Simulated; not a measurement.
# Electronic density of states of amorphous 64SiO₂-25Y₂O₃-11Al₂O₃ (mol %)

Amorphous 64SiO₂-25Y₂O₃-11Al₂O₃ (mol %). The cell has 164 atoms. It was melted and quenched with a classical force field, with Er in place of Y, then relaxed with the functional used here. An RPBE calculation by the program (a plane-wave cutoff of 420 eV and the Γ point alone). The curves show what each element contributes.

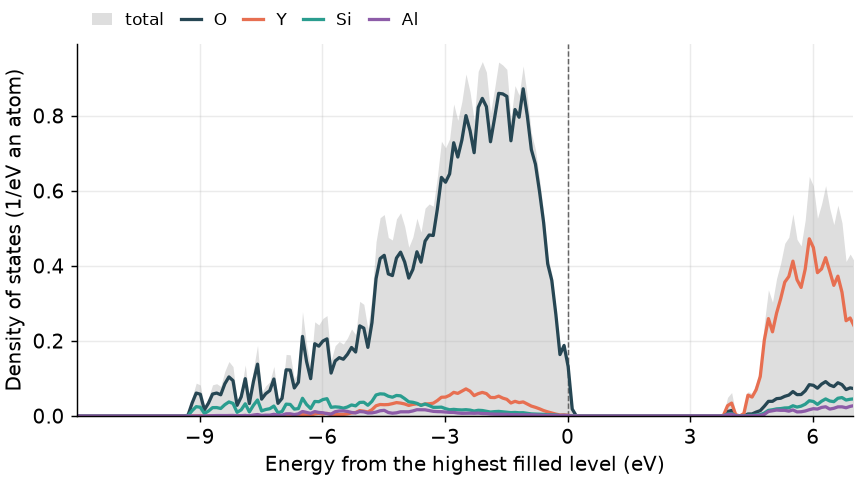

The gap between the highest filled and the lowest empty level is 4.0 eV. Only the Γ point was run; other k-points may narrow this a little. The uppermost 1.5 eV of filled states are almost all O p. Gaps from RPBE are as a rule too small. Another cell of the same composition would give somewhat different levels, above all at the edges of the gap, where single levels can stand apart from the rest.

Run time: 84 s on 4 threads of Arm Neoverse V2, shared host (SCF and DOS, RPBE, Y11Al5Si14O52, 164 atoms, k-mesh 1×1×1, cutoff 420 eV).
